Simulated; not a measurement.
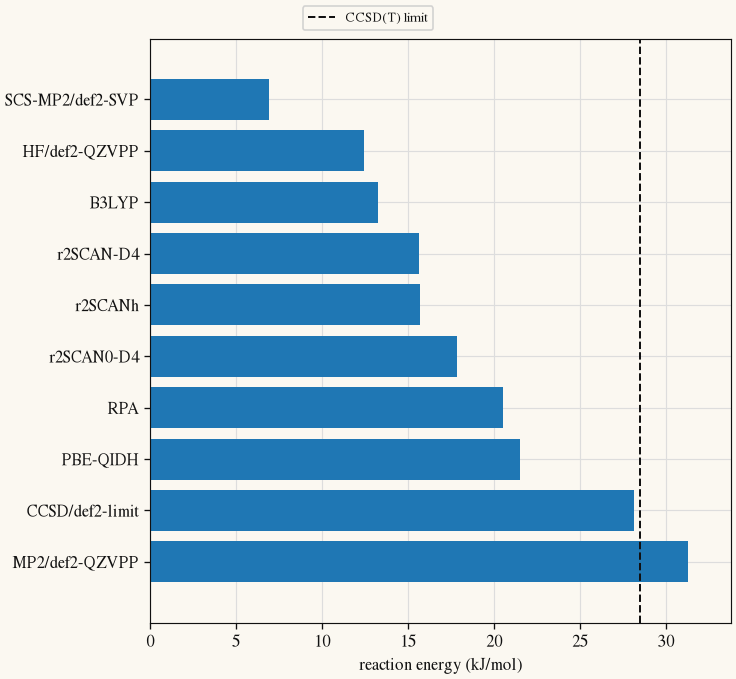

Electronic reaction energy of C₃H₇ClO (COC(C)Cl) + H₂O (O) → C₂H₅ClO₂ (COC(O)Cl) + CH₄ (C) (SMILES in brackets) at several levels (functionals in def2-TZVPP unless a basis is named), isolated molecules at PBE0-D4 triple-zeta geometries, minima by their frequencies, no zero-point or thermal terms. The line is frozen-core CCSD(T) at the basis limit (MP2 extrapolated from triple and quadruple zeta, plus CCSD(T) less MP2 in a smaller set). RPA and PBE-QIDH hold a correlation term that converges slowly with the basis, so part of the distance to the limit is basis error. No dispersion term is added to B3LYP, r2SCANh and PBE-QIDH. The distance of SCS-MP2/def2-SVP and MP2/def2-QZVPP to the limit includes basis error. The limit lies 6.4 kJ/mol from CCSD(T)/def2-TZVPP, so the line itself is uncertain by a part of that.

Question: What range do the values span, the line included?

Answer: From 6.9 kJ/mol (SCS-MP2/def2-SVP) to 31.3 kJ/mol (MP2/def2-QZVPP).

Question: What do zero-point energy and temperature add?

Answer: Zero-point change −0.4 kJ/mol; at 298.15 K and 1 bar the CCSD(T) limit plus thermal terms gives an enthalpy of reaction of 27.3 and a free energy of 29.3 kJ/mol (harmonic PBE0-D4 modes, ideal gas).

Known limits of this run: one conformer of each flexible molecule.
